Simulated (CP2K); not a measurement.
# AsH2 (SMILES [AsH2]) at UPBE/TZV2P-MOLOPT-PBE-GTH (core potential)

Aim: the vertical ionisation energy of AsH2 at UPBE/TZV2P-MOLOPT-PBE-GTH (core potential), from 2 runs. 

The calculation is run with CP2K 2026.2.

1 further run of the same task is left out (set aside as unsound or not needed).

## 1. Starting point

The species is AsH2 (3 atoms), meant as a doublet with charge 0. As SMILES, `[AsH2]`. Geometry: relaxed at PBE0-D4/def2-TZVP.

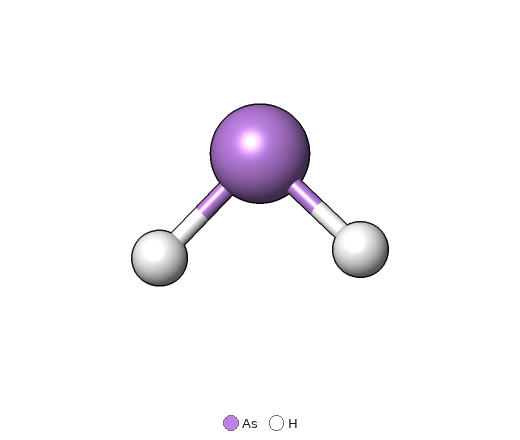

The structure, seen from a chosen angle (arsenic purple, hydrogen white).

## 2. A single-point energy at UPBE/TZV2P-MOLOPT-PBE-GTH (core potential)

Contents of run.inp:

```
&GLOBAL
    PROJECT run
    RUN_TYPE ENERGY
    PRINT_LEVEL MEDIUM
&END GLOBAL

&FORCE_EVAL
    METHOD QUICKSTEP
    &DFT
        BASIS_SET_FILE_NAME BASIS_MOLOPT_UZH
        POTENTIAL_FILE_NAME POTENTIAL_UZH
        CHARGE 0
        MULTIPLICITY 2
        UKS T
        &QS
            METHOD GPW
            EPS_DEFAULT 1.0E-10
        &END QS
        &MGRID
            CUTOFF 400
            REL_CUTOFF 50
            NGRIDS 4
        &END MGRID
        &POISSON
            PERIODIC NONE
            POISSON_SOLVER MULTIPOLE
        &END POISSON
        &SCF
            SCF_GUESS ATOMIC
            EPS_SCF 1.0E-05
            MAX_SCF 40
            &OT ON
                MINIMIZER DIIS
                PRECONDITIONER FULL_ALL
            &END OT
            &OUTER_SCF
                EPS_SCF 1.0E-05
                MAX_SCF 2
            &END OUTER_SCF
        &END SCF
        &XC
            &XC_FUNCTIONAL PBE
            &END XC_FUNCTIONAL
        &END XC
        &PRINT
            &MOMENTS
                PERIODIC F
                REFERENCE COM
                MAX_MOMENT 1
            &END MOMENTS
            &MO_CUBES
                NLUMO 2
                NHOMO -1
                WRITE_CUBE F
            &END MO_CUBES
            &HIRSHFELD OFF
            &END HIRSHFELD
        &END PRINT
    &END DFT
    &SUBSYS
        &CELL
            ABC [angstrom] 8.3 8.9 7.7
            PERIODIC NONE
        &END CELL
        &COORD
            UNIT bohr
            As    -1.0833989     0.6187530    -0.5192778
            H      1.2857886     1.5037118     0.8675922
            H     -0.2023708    -2.1224648    -0.3483143
        &END COORD
        &TOPOLOGY
            &CENTER_COORDINATES
            &END CENTER_COORDINATES
        &END TOPOLOGY
        &KIND As
            BASIS_SET TZV2P-MOLOPT-PBE-GTH-q5
            POTENTIAL GTH-PBE-q5
        &END KIND
        &KIND H
            BASIS_SET TZV2P-MOLOPT-PBE-GTH-q1
            POTENTIAL GTH-PBE-q1
        &END KIND
    &END SUBSYS
&END FORCE_EVAL
```

Launch:

```bash
$ OMP_NUM_THREADS=1 cp2k.psmp run.inp > run.out
```

The program printed:

```text
CP2K| version string:                                       CP2K version 2026.2
[...]
 GLOBAL| Method name                                                        CP2K
[...]
 GLOBAL| Run type                                                         ENERGY
[...]
 DFT| Spin unrestricted (spin-polarized) Kohn-Sham calculation               UKS
 DFT| Multiplicity                                                             2
[...]
 DFT| Charge                                                                   0
[...]
 FUNCTIONAL| PBE:
 QS| Method:                                                                 GPW
[...]
 QS| Density cutoff [a.u.]:                                                200.0
[...]
 QS| Relative density cutoff [a.u.]:                                        25.0
[...]
                             - Atoms:                                          3
[...]
                             - Spherical basis functions:                     57
[...]
 Number of electrons:                                                          4
[...]
     1 OT DIIS     0.15E+00    2.8     0.09151028        -6.8564113211 -6.86E+00
[...]
    17 OT DIIS     0.15E+00    2.6     0.00000906        -7.4246900978 -3.91E-08
  *** SCF run converged in    17 steps ***
[...]
  Overlap energy of the core charge distribution:               0.00000081084727
  Self energy of the core charge distribution:                -16.35976739467557
  Core Hamiltonian energy:                                      3.97574186797466
  Hartree energy:                                               7.17629367680728
  Exchange-correlation energy:                                 -2.21695905872882
  Total energy:                                                -7.42469009777518
[...]
                     Mulliken Population Analysis
 #  Atom  Element  Kind  Atomic population (alpha,beta) Net charge  Spin moment
       1     As       1         3.026287     1.998002    -0.024289     1.028285
       2     H        2         0.486563     0.500713     0.012723    -0.014150
       3     H        2         0.487150     0.501285     0.011566    -0.014135
 # Total charge and spin        4.000000     3.000000     0.000000     1.000000
[...]
  Dipole moment [Debye]
    X=  0.1851340E+00 Y= -0.9556167E-01 Z=  0.9047466E-01  Total=      0.2271394
[...]
 HOMO - LUMO gap [eV] :    3.284543
 ENERGY| Total FORCE_EVAL ( QS ) energy [hartree]             -7.424690097775181
[...]
```

It took 55 s on 1 thread of AMD EPYC (Zen 3), shared host; peak memory 0.66 GiB.

## 3. The singlet cation

Contents of qs.inp:

```
&GLOBAL
  PROJECT qs
  RUN_TYPE ENERGY
  PRINT_LEVEL MEDIUM
&END GLOBAL

&FORCE_EVAL
  METHOD QS
  &DFT
    BASIS_SET_FILE_NAME BASIS_MOLOPT_UZH
    POTENTIAL_FILE_NAME POTENTIAL_UZH
    CHARGE 1
    &QS
      METHOD GPW
      EPS_DEFAULT 1.0E-10
    &END QS
    &MGRID
      CUTOFF 400
      REL_CUTOFF 50
      NGRIDS 4
    &END MGRID
    &POISSON
      PERIODIC NONE
      POISSON_SOLVER MULTIPOLE
    &END POISSON
    &SCF
      SCF_GUESS ATOMIC
      EPS_SCF 1.0E-06
      MAX_SCF 80
      ADDED_MOS 3
      &DIAGONALIZATION
        ALGORITHM STANDARD
      &END DIAGONALIZATION
      &MIXING
        METHOD BROYDEN_MIXING
        ALPHA 0.3
        NBUFFER 8
      &END MIXING
    &END SCF
    &XC
      &XC_FUNCTIONAL PBE
      &END XC_FUNCTIONAL
    &END XC
    &PRINT
      &MOMENTS
        PERIODIC F
        REFERENCE COM
        MAX_MOMENT 1
      &END MOMENTS
      &MO ON
        ENERGIES T
        OCCUPATION_NUMBERS T
        NDIGITS 6
        &EACH
          QS_SCF 0
        &END EACH
        ADD_LAST NUMERIC
      &END MO
      &HIRSHFELD OFF
      &END HIRSHFELD
    &END PRINT
  &END DFT
  &SUBSYS
    &CELL
      ABC 8.3 8.9 7.7
      PERIODIC NONE
    &END CELL
    &COORD
      SCALED T
      As   0.42447470   0.55518483   0.45234416
      H    0.57552530   0.60780281   0.54765584
      H    0.48064578   0.39219719   0.46409351
    &END COORD
    &KIND As
      BASIS_SET TZV2P-MOLOPT-PBE-GTH-q5
      POTENTIAL GTH-PBE-q5
    &END KIND
    &KIND H
      BASIS_SET TZV2P-MOLOPT-PBE-GTH-q1
      POTENTIAL GTH-PBE-q1
    &END KIND
  &END SUBSYS
&END FORCE_EVAL
```

Launch:

```bash
$ OMP_NUM_THREADS=1 cp2k.psmp -i qs.inp > qs.out 2>&1
```

The program printed:

```text
CP2K| version string:                                       CP2K version 2026.2
[...]
 GLOBAL| Method name                                                        CP2K
[...]
 GLOBAL| Run type                                                         ENERGY
[...]
 DFT| Spin restricted Kohn-Sham (RKS) calculation                            RKS
 DFT| Multiplicity                                                             1
[...]
 DFT| Charge                                                                   1
[...]
 FUNCTIONAL| PBE:
 QS| Method:                                                                 GPW
[...]
 QS| Density cutoff [a.u.]:                                                200.0
[...]
 QS| Relative density cutoff [a.u.]:                                        25.0
[...]
                             - Atoms:                                          3
[...]
                             - Spherical basis functions:                     57
[...]
 Number of electrons:                                                          6
[...]
     1 NoMix/Diag. 0.30E+00    1.7     1.04914061        -6.7030459928 -6.70E+00
[...]
    18 Broy./Diag. 0.30E+00    1.9     0.00000055        -7.0777491856 -8.19E-07
  *** SCF run converged in    18 steps ***
[...]
  Overlap energy of the core charge distribution:               0.00000081084777
  Self energy of the core charge distribution:                -16.35976739467557
  Core Hamiltonian energy:                                      3.71176910106649
  Hartree energy:                                               7.51143740820891
  Exchange-correlation energy:                                 -1.94118911108575
  Total energy:                                                -7.07774918563815
[...]
                     Mulliken Population Analysis
 #  Atom  Element  Kind  Atomic population                           Net charge
       1     As       1          4.187240                              0.812760
       2     H        2          0.906344                              0.093656
       3     H        2          0.906416                              0.093584
 # Total charge                              6.000000                  1.000000
[...]
  Dipole moment [Debye]
    X=  0.8110911E+00 Y= -0.4498948E+00 Z=  0.3929125E+00  Total=      1.0073006
 ENERGY| Total FORCE_EVAL ( QS ) energy [hartree]             -7.077749185638148
[...]
```

It took 38 s on 1 thread of AMD EPYC (Zen 3), shared host; peak memory 0.87 GiB.

## 4. What came out

Level: UPBE/TZV2P-MOLOPT-PBE-GTH (core potential).

| quantity | value |
| --- | --- |
| doublet AsH2: total energy | -7.42469 Eh |
| doublet AsH2: dipole moment | 0.23 D |
| doublet AsH2: HOMO energy (highest over α and β) | -5.66 eV |
| doublet AsH2: LUMO energy (lowest over α and β) | -3.84 eV |
| doublet AsH2: ⟨S²⟩ | 0.754 |
| singlet cation: total energy | -7.07775 Eh |
| singlet cation: HOMO energy | -15.20 eV |
| singlet cation: LUMO energy | -13.11 eV |
| singlet cation: HOMO–LUMO gap | 2.09 eV |
| vertical ionisation energy (to the singlet cation) | 9.441 eV |

**Reading.** The vertical ionisation energy comes to 9.44 eV (911 kJ/mol). Only the singlet of the ionised species was computed; a triplet could lie lower.
